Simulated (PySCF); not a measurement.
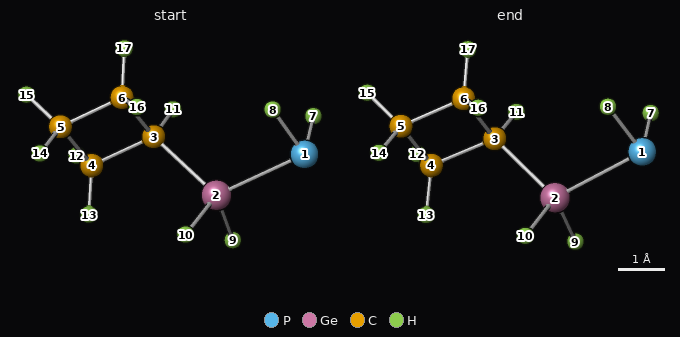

The structure of C₄H₁₁GeP before (left) and after (right) a relaxation, at one scale.

A ball-and-stick model, seen at a tilt.

The start comes from GFN2-xTB.

Theory: PBE0-D3(BJ)/def2-SVP geometry optimisation, gas phase in PySCF. 

What changed between the two?

Answer. The atom that moves furthest after the best rigid fit is H8 (0.12 Å). By element the largest moves are H 0.12 Å, P 0.08 Å, Ge 0.06 Å, C 0.05 Å. Some distances before and after: P1–H7 1.388 → 1.429 Å, Ge2–C3 1.998 → 1.958 Å, Ge2–H10 1.515 → 1.546 Å, Ge2–H9 1.516 → 1.544 Å. Bond angles that change, for instance: H9–Ge2–H10 103.8° → 108.5°, P1–Ge2–C3 117.2° → 113.3°. After 4 geometry steps the energy has fallen by 11.9 kJ/mol. Largest force component: 1.1 eV/Å at the start, 0.017 eV/Å at the end.

Timing: the PBE0-D3(BJ)/def2-SVP geometry optimisation behind this (17 atoms in its input) took 68 s of wall time on one thread (processor not recorded).
